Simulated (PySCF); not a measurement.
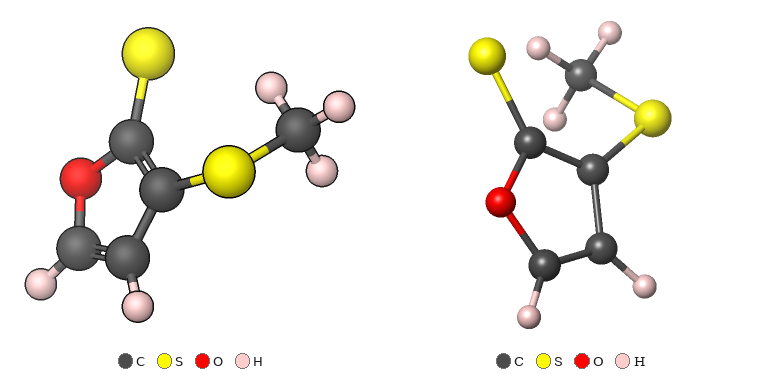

Two views of one molecule.

Charge −1, singlet. The geometry was computed by an optimisation with GFN2-xTB. No frequency run is at hand to confirm it as a minimum.

What is the molecular formula?

C5H5OS2(-), 13 atoms: 5 carbon, 5 hydrogen, 1 oxygen and 2 sulfur.

Name functional groups in it.

Among them: thioether.

What is the point group of this geometry?

C1.

Write the SMILES.

CSc1ccoc1[S-]

Count the bonded pairs by element.

5 C–H, 3 C–S, 3 C–C, 2 C–O.

More results for the same structure follow; atom numbers are the same in all pictures, views and colours differ.

### Geometry

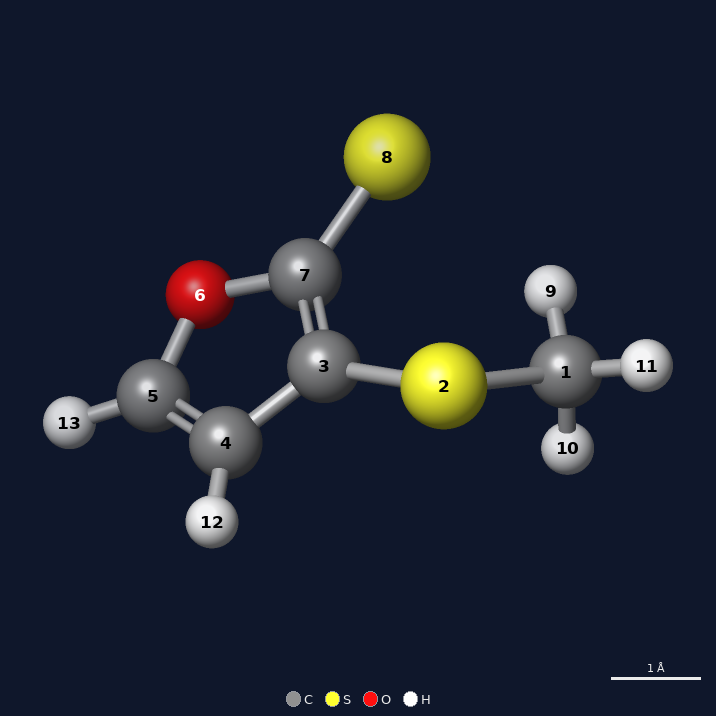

Atoms carry their numbers in the input. No frequency run is at hand to confirm it as a minimum.

List the bonds and their lengths.

```tsv
bond	length (Å)	order
C1–S2	1.822	single
C1–H9	1.088	single
C1–H10	1.088	single
C1–H11	1.086	single
S2–C3	1.757	single
C3–C4	1.415	aromatic
C3–C7	1.391	aromatic
C4–C5	1.356	aromatic
C4–H12	1.073	single
C5–O6	1.361	aromatic
C5–H13	1.073	single
O6–C7	1.367	aromatic
C7–S8	1.683	single
```

### Electronic properties

No frequency run is at hand to confirm it as a minimum. Properties computed with PBE0/def2-SVPD, gas phase (PySCF 2.14.0).

What is the mean static polarisability?

122.8 bohr³.

Give the HOMO energy (Kohn–Sham orbital) at this level.

−0.64 eV.

### NMR shielding

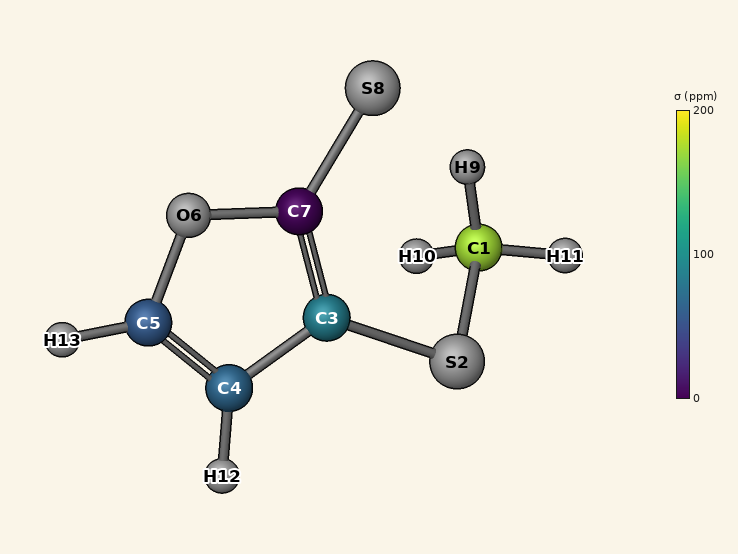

Atoms are coloured by their isotropic NMR shieldings (C only, the others grey). No frequency run is at hand to confirm it as a minimum. Method: GIAO PBE0/pcSseg-1 NMR shielding, non-relativistic, gas phase (PySCF 2.14.0).

List the isotropic NMR shieldings of the C atoms.

```csv
atom,σ (ppm)
C1,172.1
C3,85.2
C4,66.6
C5,57.1
C7,2.8
```

### Charges

The questions are on IAO charges. No frequency run is at hand to confirm it as a minimum. Method: PBE0/pcSseg-1, gas phase (PySCF 2.14.0).

Which atom carries the highest charge (most positive or least negative)?

H9 (0.17 e).

And the lowest?

C1 (−0.51 e).

List the IAO charges.

| atom | value (e) |
| --- | --- |
| C1 | −0.51 |
| S2 | 0.08 |
| C3 | −0.27 |
| C4 | −0.23 |
| C5 | −0.07 |
| O6 | −0.27 |
| C7 | 0.05 |
| S8 | −0.50 |
| H9 | 0.17 |
| H10 | 0.13 |
| H11 | 0.13 |
| H12 | 0.14 |
| H13 | 0.14 |

Wall-clock times with 13 atoms in the input: PBE0/pcSseg-1 NMR shielding, 42 s; TDDFT PBE0/def2-SVPD, 44 s. They ran on one thread of Intel Xeon Platinum 8259CL. Each time covers all that its run computed. The hosts were shared, so the times are rough.
